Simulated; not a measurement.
# Band structure of Ti₂CO₂ MXene bilayer

Ti₂CO₂ MXene bilayer, a = 3.014 Å in the plane. The plot shows bands computed with r²SCAN (a plane-wave cutoff of 500 eV and 18 × 18 × 1 k-points). Zero is the top of the valence band.

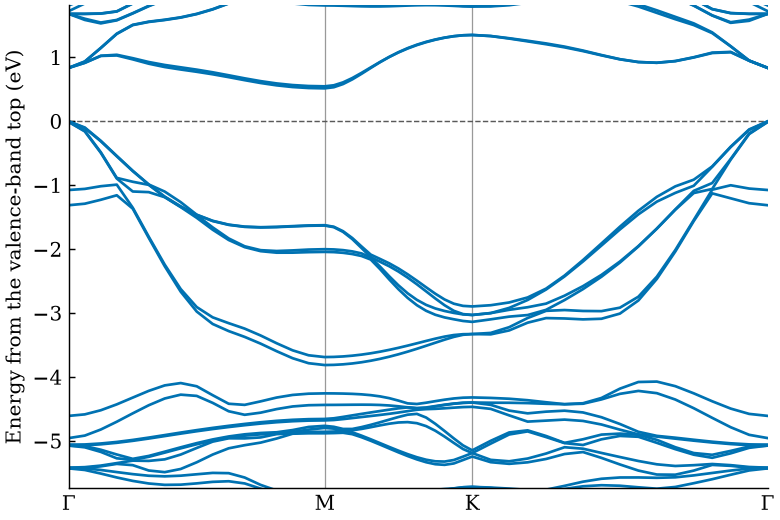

**Where on the path is the highest filled state?** At Γ.

**Where is the bottom of the conduction band?** At M.

**Is the gap on this path direct, and how large is it?** Indirect, 0.52 eV; the smallest vertical gap is 0.84 eV.

Cost of the run (SCF, bands and DOS, r2SCAN-D4, Ti2CO2, 10 atoms, k-mesh 18×18×1, cutoff 500 eV): 77 s of wall time on 4 threads of Arm Neoverse V2, shared host.
